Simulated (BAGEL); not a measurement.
# HF/cc-pVDZ (density fitting with qzvpp-jkfit) run of SiNH2Cl2F (SMILES N[Si](F)(Cl)Cl)

Aim: the vertical singlet–triplet gap of SiNH2Cl2F at HF/cc-pVDZ (density fitting with qzvpp-jkfit), from 2 runs. 

The calculation is run with BAGEL 1.2.2.

3 further runs of the same task are left out: 1 that didn't finish, 2 set aside as unsound or not needed.

## (1) The molecule

The species is SiNH2Cl2F (7 atoms), meant as a singlet with charge 0. SMILES: `N[Si](F)(Cl)Cl`. The coordinates come from a PBE0-D4/def2-TZVP relaxation. This is one conformer, not always the lowest.

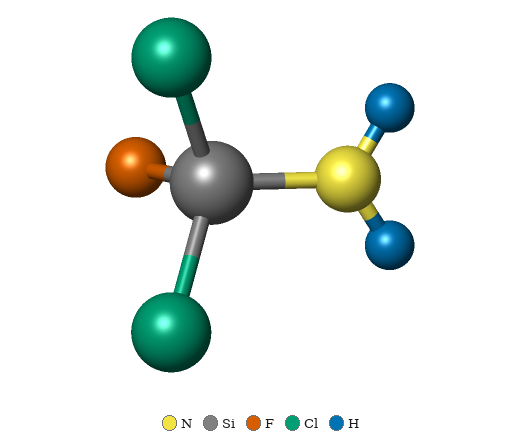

The structure, seen from a chosen angle (nitrogen yellow, silicon grey, fluorine orange, chlorine teal, hydrogen blue).

## (2) A single-point energy at HF/cc-pVDZ (density fitting with qzvpp-jkfit)

input.json

```json
{ "bagel" : [

{
  "title" : "molecule",
  "basis" : "cc-pvdz.json",
  "df_basis" : "qzvpp-jkfit",
  "angstrom" : "true",
  "geometry" : [
    { "atom" : "N", "xyz" : [   -1.059000,    0.085800,    0.191700 ] },
    { "atom" : "Si", "xyz" : [    0.586500,   -0.079400,   -0.080300 ] },
    { "atom" : "F", "xyz" : [    1.378000,   -0.829500,    1.069700 ] },
    { "atom" : "Cl", "xyz" : [    0.882000,   -1.181400,   -1.756200 ] },
    { "atom" : "Cl", "xyz" : [    1.429700,    1.759200,   -0.216600 ] },
    { "atom" : "H", "xyz" : [   -1.715300,   -0.648800,   -0.008700 ] },
    { "atom" : "H", "xyz" : [   -1.440600,    0.826200,    0.754600 ] }
  ]
},
{
  "title" : "hf"
},
{
  "title" : "print",
  "file" : "orbitals.molden",
  "orbitals" : "true"
}

]}
```

The basis set cc-pVDZ is read from a file made from the Basis Set Exchange's data (not shown).

Command:

```bash
$ BAGEL_NUM_THREADS=1 BAGEL input.json > input.out
```

Standard output:

```text
* using 1 threads per process

  ===============================================================
  ===============================================================

  *** Geometry ***

  { "atom" : "N", "xyz" : [     -2.001220,      0.162139,      0.362260 ] },
  { "atom" : "Si", "xyz" : [      1.108324,     -0.150044,     -0.151745 ] },
  { "atom" : "F", "xyz" : [      2.604043,     -1.567528,      2.021440 ] },
  { "atom" : "Cl", "xyz" : [      1.666738,     -2.232522,     -3.318737 ] },
  { "atom" : "Cl", "xyz" : [      2.701741,      3.324406,     -0.409315 ] },
  { "atom" : "H", "xyz" : [     -3.241447,     -1.226054,     -0.016441 ] },
  { "atom" : "H", "xyz" : [     -2.722339,      1.561292,      1.425987 ] },

  Number of auxiliary basis functions:      574

  Since a DF basis is specified, we compute 2- and 3-index integrals:
    o Being stored without compression. Storage requirement is 0.039 GB

  Number of basis functions:       92
  Number of electrons      :       66

    * METHOD: MOLECULE                             0.35

  *** RHF ***

  === Nuclear Repulsion ===
   379.5098614262

      * DIIS with orbital gradients will be used.

  === RHF iteration (cc-pvdz.json) ===
      0      -1362.96244748          0.01465187           0.13
      1      -1363.13020100          0.00879313           0.12
      2      -1363.19661446          0.00098569           0.12
      3      -1363.19761130          0.00029909           0.16
      4      -1363.19770617          0.00008404           0.12
      5      -1363.19771392          0.00001923           0.12
      6      -1363.19771437          0.00000499           0.12
      7      -1363.19771442          0.00000138           0.12
      8      -1363.19771442          0.00000042           0.12
      9      -1363.19771442          0.00000014           0.11
     10      -1363.19771442          0.00000004           0.11
     11      -1363.19771442          0.00000002           0.11
     12      -1363.19771442          0.00000000           0.16
    * SCF iteration converged.

    * Permanent dipole moment:
           (    1.145234,    -0.104626,    -0.210198) a.u.

    * METHOD: HF                                   1.88

    * METHOD: PRINT                                0.03

  ===============================================================
```

Run time: 2.5 s. Hardware: 1 thread of AMD EPYC 7B13 (Zen 3), shared host; peak memory 0.16 GiB.

## (3) The triplet, same level

Edit input.json of step 2 so:

```diff
@@ -6,3 +6,3 @@
   "df_basis" : "qzvpp-jkfit",
-  "angstrom" : "true",
+  "angstrom" : true,
   "geometry" : [
@@ -17,10 +17,4 @@
 },
-{
-  "title" : "hf"
-},
-{
-  "title" : "print",
-  "file" : "orbitals.molden",
-  "orbitals" : "true"
-}
+{ "title" : "uhf", "nopen" : 2 },
+{ "title" : "print", "file" : "orbitals.molden", "orbitals" : true }
```

The basis set cc-pVDZ is read from a file made from the Basis Set Exchange's data (not shown).

Command:

```bash
$ BAGEL_NUM_THREADS=1 BAGEL input.json > input.out
```

Standard output:

```text
* using 1 threads per process

  ===============================================================
  ===============================================================

  *** Geometry ***

  { "atom" : "N", "xyz" : [     -2.001220,      0.162139,      0.362260 ] },
  { "atom" : "Si", "xyz" : [      1.108324,     -0.150044,     -0.151745 ] },
  { "atom" : "F", "xyz" : [      2.604043,     -1.567528,      2.021440 ] },
  { "atom" : "Cl", "xyz" : [      1.666738,     -2.232522,     -3.318737 ] },
  { "atom" : "Cl", "xyz" : [      2.701741,      3.324406,     -0.409315 ] },
  { "atom" : "H", "xyz" : [     -3.241447,     -1.226054,     -0.016441 ] },
  { "atom" : "H", "xyz" : [     -2.722339,      1.561292,      1.425987 ] },

  Number of auxiliary basis functions:      574

  Since a DF basis is specified, we compute 2- and 3-index integrals:
    o Being stored without compression. Storage requirement is 0.039 GB

  Number of basis functions:       92
  Number of electrons      :       66

    * METHOD: MOLECULE                             0.34

  *** Open-shell HF ***

  === Nuclear Repulsion ===
   379.5098614262

      * DIIS with orbital gradients will be used.

  === UHF iteration (cc-pvdz.json) ===
      0      -1362.51104217          0.03236100           0.25
      1      -1362.53953534          0.03916733           0.24
      2      -1362.46348845          0.03605817           0.24
      3      -1362.86817505          0.00954427           0.24
      4      -1362.90462368          0.00426601           0.24
      5      -1362.92319498          0.00204592           0.24
      6      -1362.93568941          0.00131353           0.27
      7      -1362.94012705          0.00102554           0.22
      8      -1362.94170971          0.00057166           0.22
      9      -1362.94312405          0.00051763           0.22
     10      -1362.94375268          0.00012097           0.23
     11      -1362.94377299          0.00006929           0.23
     12      -1362.94378422          0.00003555           0.25
     13      -1362.94378871          0.00001567           0.23
     14      -1362.94378919          0.00000667           0.23
     15      -1362.94378931          0.00000322           0.23
     16      -1362.94378933          0.00000236           0.22
     17      -1362.94378935          0.00000152           0.23
     18      -1362.94378936          0.00000106           0.23
     19      -1362.94378936          0.00000081           0.23
     20      -1362.94378937          0.00000058           0.24
     21      -1362.94378937          0.00000036           0.23
     22      -1362.94378937          0.00000024           0.23
     23      -1362.94378937          0.00000016           0.23
     24      -1362.94378937          0.00000010           0.23
     25      -1362.94378937          0.00000006           0.23
     26      -1362.94378937          0.00000004           0.23
     27      -1362.94378937          0.00000003           0.23
     28      -1362.94378937          0.00000002           0.23
     29      -1362.94378937          0.00000001           0.22
     30      -1362.94378937          0.00000001           0.22
    * SCF iteration converged.

    * S^2 (UHF) is 2.0067

    * Permanent dipole moment:
           (    0.072625,    -0.129557,     0.220041) a.u.

    * METHOD: UHF                                  7.45

    * METHOD: PRINT                                0.03

  ===============================================================
```

Run time: 8.1 s. Hardware: 1 thread of AMD EPYC 7B13 (Zen 3), shared host; peak memory 0.16 GiB.

## (4) Outcome

Level: HF/cc-pVDZ (density fitting with qzvpp-jkfit).

| quantity | value |
| --- | --- |
| singlet: total energy | -1363.19771 Eh |
| singlet: dipole moment | 2.97 D |
| singlet: HOMO energy | -12.13 eV |
| singlet: LUMO energy | 4.38 eV |
| singlet: HOMO–LUMO gap | 16.51 eV |
| triplet: total energy | -1362.94379 Eh |
| triplet: dipole moment | 0.67 D |
| triplet: ⟨S²⟩ | 2.007 |
| vertical energy of the triplet above the singlet | 6.910 eV |

In words: At this shape the triplet lies 6.91 eV (159 kcal/mol) above the singlet.
